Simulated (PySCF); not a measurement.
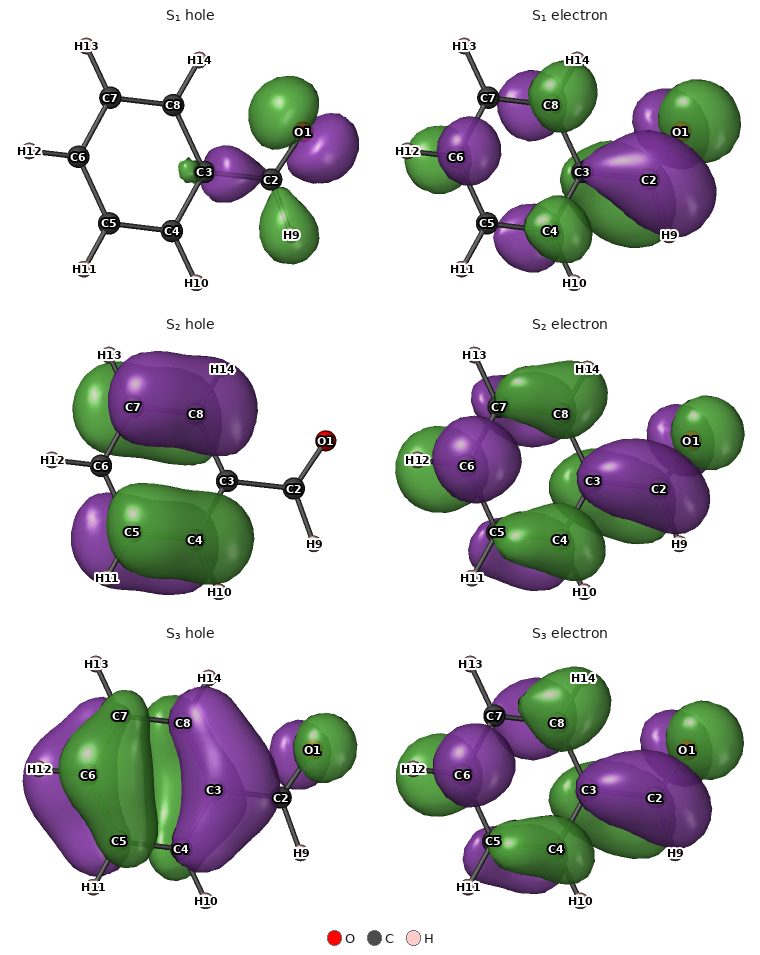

Figure. C7H6O, SMILES `O=Cc1ccccc1`. Leading natural transition orbitals (TDA singlet states).

Method: CAM-B3LYP/def2-SVP; geometry: GFN2-xTB; program: PySCF. No frequency check shows the geometry to be a minimum. Without diffuse functions Rydberg states are missing, so the states' numbers hold for this basis only.

### Describe these excited states.

By state:
- S₁: 3.91 eV (317 nm), f = 0.000 (very weak), n → π*; the leading pair carries 100 %; hole on O1 (64 %), C2 (13 %) and H9 (10 %), electron on C2 (35 %), O1 (29 %) and C3 (8 %); their centroids lie 1.0 Å apart.
- S₂: 5.24 eV (237 nm), f = 0.019, π → π*; the leading pair carries 72 %; hole on C7 and C8 (18 % each), C4 and C5 (17 % each) and C3 and C6 (10 % each), electron on C6 (14 %), C2, C4 and C8 (12 % each) and C3 (12 %) (shares are of the whole state, not of the leading pair alone); their centroids lie 0.6 Å apart.
- S₃: 5.86 eV (212 nm), f = 0.300 (bright), π → π*; the leading pair carries 86 %; hole on C3 (24 %), C6 (20 %) and C8 (12 %), electron on C2 (19 %), O1 (16 %) and C6 and C8 (12 % each); their centroids lie 0.8 Å apart.

Run time: 3.6 min on 1 thread of Intel(R) Xeon(R) Platinum 8375C CPU @ 2.90GHz (Ice Lake), with other jobs on the host, peak memory 0.81 GiB.
